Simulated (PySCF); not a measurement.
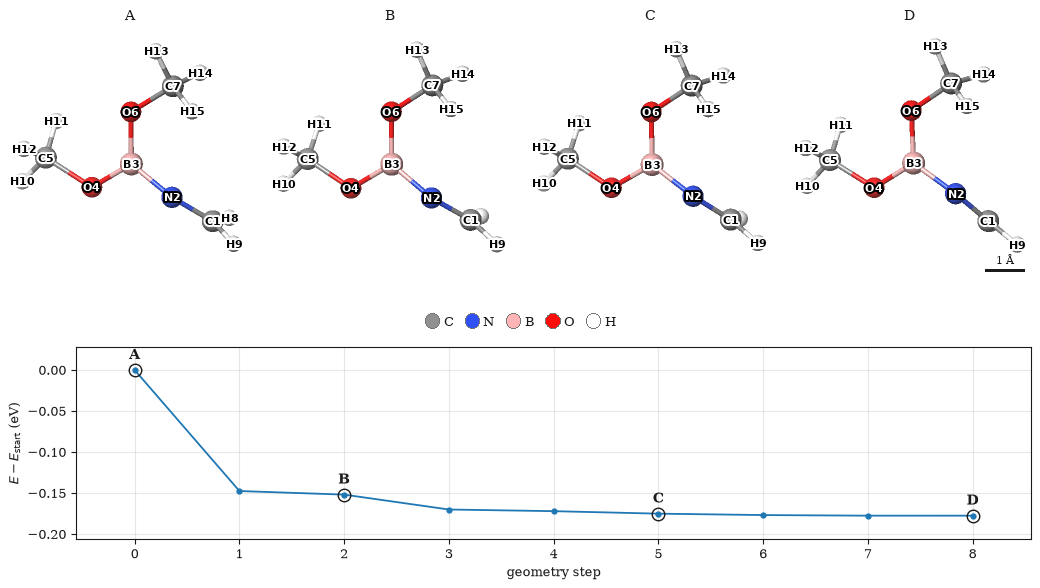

Frames of a relaxation of C$_{3}$H$_{8}$BNO$_{2}$, marked on the history of the run. A ball-and-stick model, seen at a tilt.

The start comes from GFN2-xTB. Its atoms were then displaced at random by about 0.01 Å.

The calculation used PySCF, PBE0-D3(BJ)/def2-SVP geometry optimisation, gas phase. 

Q: What happens along the run?

A: H8 moves most after the best rigid fit: 0.54 Å. Largest moves by element: H 0.54 Å, N 0.22 Å, C 0.14 Å, B 0.14 Å, O 0.10 Å. Among the contacts that change: O4–C5 1.445 → 1.404 Å, B3–O4 1.324 → 1.358 Å, C1–H9 1.078 → 1.106 Å, C7–H13 1.119 → 1.100 Å. Among the angles between lasting bonds that change: C1–N2–B3 142.2° → 128.2°, H8–C1–H9 118.3° → 115.1°, O6–C7–H13 105.8° → 108.5°. The energy falls by 0.177 eV in 8 geometry steps. From step 0 to 2: H8 moves most (0.24 Å), energy −0.152 eV. From step 2 to 5: H8 moves most (0.08 Å), energy −0.023 eV. From step 5 to 8: H8 moves most (0.28 Å), energy −0.002 eV.

```tsv
step	E − E(0), eV
0	0.0000
1	-0.1474
2	-0.1518
3	-0.1700
4	-0.1720
5	-0.1750
6	-0.1767
7	-0.1775
8	-0.1774
```

The PBE0-D3(BJ)/def2-SVP geometry optimisation behind this (15 atoms in its input) needed 1.9 min (wall time) on one thread of Arm Neoverse N1, with a peak memory of 0.53 GiB. The host was shared with other jobs.
